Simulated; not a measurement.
The neptunium ion Np¹⁴⁺ in the configuration [Xe] 4f14 5d9 6s2 (high spin). Level of theory: scalar-relativistic Kohn-Sham, r2SCAN, spin-polarised, spherical densities, finite nucleus. Computed with the in-house radial solver.

Wanted: the electron density ρ(r) on a logarithmic scale.

The density falls from 2.8×10⁶ electrons/bohr³ at the inner end (r = 0.00054 bohr) to 0.001 at r = 2.29 bohr, a common measure of the size of an atom or ion. The highest occupied orbital, 6s down (⟨r⟩ = 1.24 bohr, −249.4 eV), is also the most diffuse and sets the fall-off far out: over the last part drawn ln ρ falls by 6.8 per bohr, against 2√(−2ε) = 8.6 for the pure exponential. The steps in the slope mark the shells; the radial density has its minima at 0.017, 0.074 and 0.21 bohr.

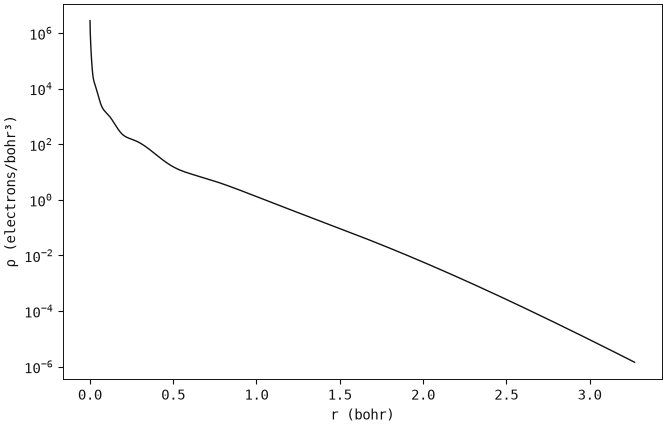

Cost: the run behind this took 0.28 s of wall time on one thread (processor not recorded).
